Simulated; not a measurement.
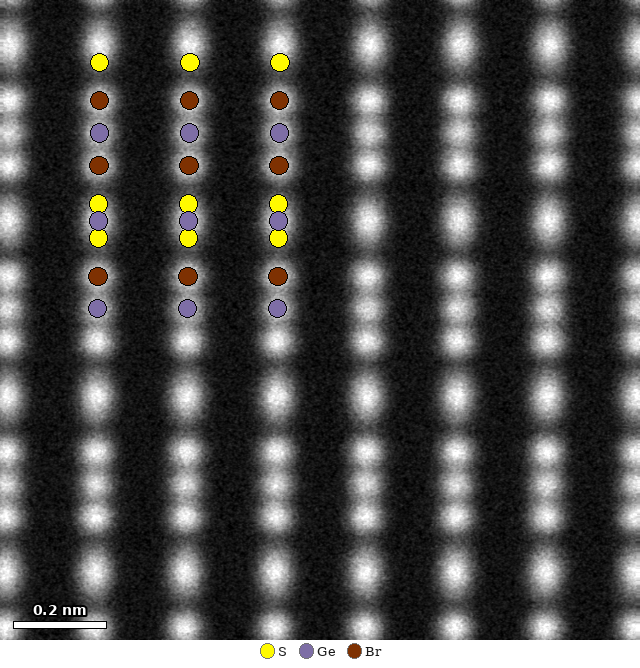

Dark-field STEM-like image of GeSBr (I4/mmm, No. 139) along [101]. Simulated incoherent Z contrast: every atom adds Z^1.6 spread by a probe of 0.50 Å full width; channelling and multiple scattering are left out. The display is stretched by a gamma of 0.65; percentages refer to the linear signal. Shot noise and a slight drift were added. Structure: the end point of a relaxation with the program, DFT, PAW plane waves, r2scan; the starting structure was generated, so it need not be a known form of this composition.

Coloured dots in one corner mark the columns of the model.

**Interpret the image.**

The columns repeat on a rectangular net of 1.97 × 3.84 Å (plane group p2mm). The brightest columns (by a small margin) hold 1 Br per repeat; in falling brightness follow 1 Ge (about 95 %). Brightness is counted from the darkest point of the image. The S columns make no clear peak of their own: they are too faint or too near a brighter column. The closest visible columns (Ge and Br) are 0.71 Å apart in projection. Along the beam the structure repeats every 17.70 Å (by the cell; the image doesn't show it).

```tsv
column	atoms along the beam per repeat	peak brightness
Br	1 Br	100 %
Ge	1 Ge	95 %
S	1 S	45 %
```

Run time: the run behind this (6 atoms in its input) needed 4.9 min of wall time on 2 threads (processor not recorded). Command: `dft run input.yaml --threads 2 --pin off --max-ram 2560MiB --backend cpu --events-out ev --progress --plain --runs-dir out`. The program was a development build.
